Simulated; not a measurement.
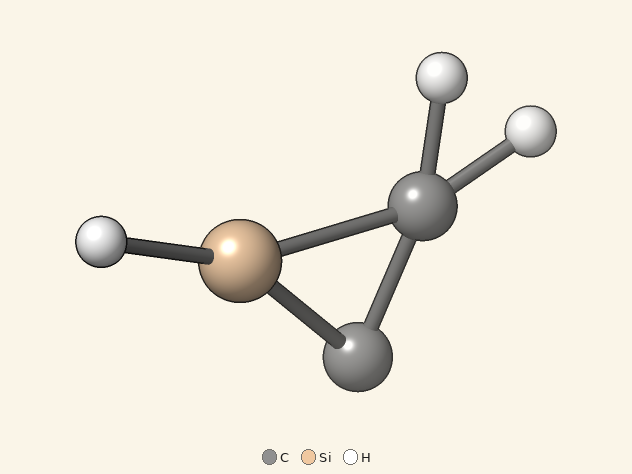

The picture shows the input geometry.

The calculation was set up as follows.

```yaml
crystal:
  periodic: [false, false, false]
  atoms:
    - {symbol: C, position_ang: [-0.642284, -0.516241, -0.259769]}
    - {symbol: C, position_ang: [0.386670, 0.271272, -0.723490]}
    - {symbol: Si, position_ang: [0.261858, 0.250907, 1.007115]}
    - {symbol: H, position_ang: [1.032921, 1.079982, -0.951412]}
    - {symbol: H, position_ang: [0.776954, 0.534053, -1.699818]}
    - {symbol: H, position_ang: [0.621918, 0.595999, 2.392445]}
basis:
  gaussian: {orbitals: def2-SVP}
total_charge: 1
hamiltonian: {xc: pbe, dispersion: d4}
relax: {f_tol: 0.03, max_steps: 250}
```

It was started with:

```sh
dft run in.yaml --threads 2 --pin off --events-out ev --progress --plain --max-ram 4352MiB
```

Output (its end):

```
mean field -9975.98956675 eV, -366.6108546094 hartree, gradient 1.3e-5 eV, S^2 0.000000; 1 other end points of the search recorded, 0 dependent functions left out
the calculation of the forces begins
reference -9975.98959286 eV, -366.6108555691 hartree; 14, 14 occupied and 47, 47 virtual orbitals, 686 factors
Total energy: -9976.07467529 eV, -366.6139822907 hartree
Atom 0 at    -0.659093    -0.550548    -0.493335 Å, force     0.000113     0.000811    -0.001400 eV/Å
Atom 1 at     0.406390     0.300123    -0.757906 Å, force     0.007842     0.004117     0.004079 eV/Å
Atom 2 at    -0.110472     0.062967     1.157711 Å, force    -0.000745    -0.001691    -0.006084 eV/Å
Atom 3 at     1.123838     0.955894    -0.115698 Å, force    -0.006232    -0.006754    -0.005885 eV/Å
Atom 4 at     0.737608     0.463883    -1.815150 Å, force    -0.003250     0.000124     0.007643 eV/Å
Atom 5 at     0.939766     0.983653     1.789449 Å, force     0.002272     0.003394     0.001648 eV/Å
Dipole moment:     0.435244     0.396935     0.406724 e Å
```

Cost: the run behind this (6 atoms in its input) took 18 s of wall time on 2 threads of Arm Neoverse N1. The host was shared, so the time is rough. The program was a development build.
